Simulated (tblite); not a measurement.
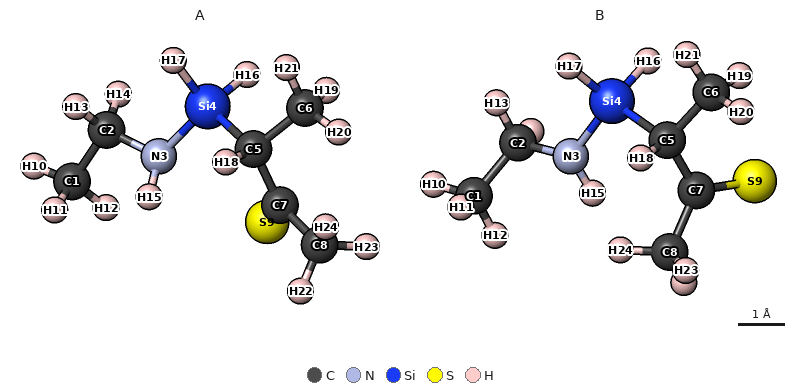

Two geometries of C₆H₁₅NSSi, drawn at one scale. One is the start of a relaxation, the other its converged end. A ball-and-stick model, seen from a free direction.

The calculation used tblite, GFN2-xTB geometry optimisation, gas phase. 

> Which geometry has the lower energy?

Structure B is the relaxed one. Over 218 geometry steps the energy falls by 48.0 kcal/mol. The atom that moves furthest after the best rigid fit is H24 (2.91 Å). Largest moves by element: H 2.91 Å, S 2.15 Å, C 1.32 Å, N 0.32 Å, Si 0.19 Å. Among the contacts that change: Si4–S9 2.945 → 3.644 Å, C7–S9 1.423 → 1.635 Å, Si4–C5 1.875 → 1.933 Å, N3–Si4 1.765 → 1.711 Å. Among the angles between lasting bonds that change: N3–C2–H13 114.6° → 107.4°, C2–N3–Si4 116.1° → 122.3°, C6–C5–C7 108.1° → 114.0°. Among other motions, groups turn about C5–C7 by about 80°, C7–C8 by about 40°. Cost: 2.2 s on 1 thread of Intel(R) Xeon(R) 6975P-C, on a shared host.
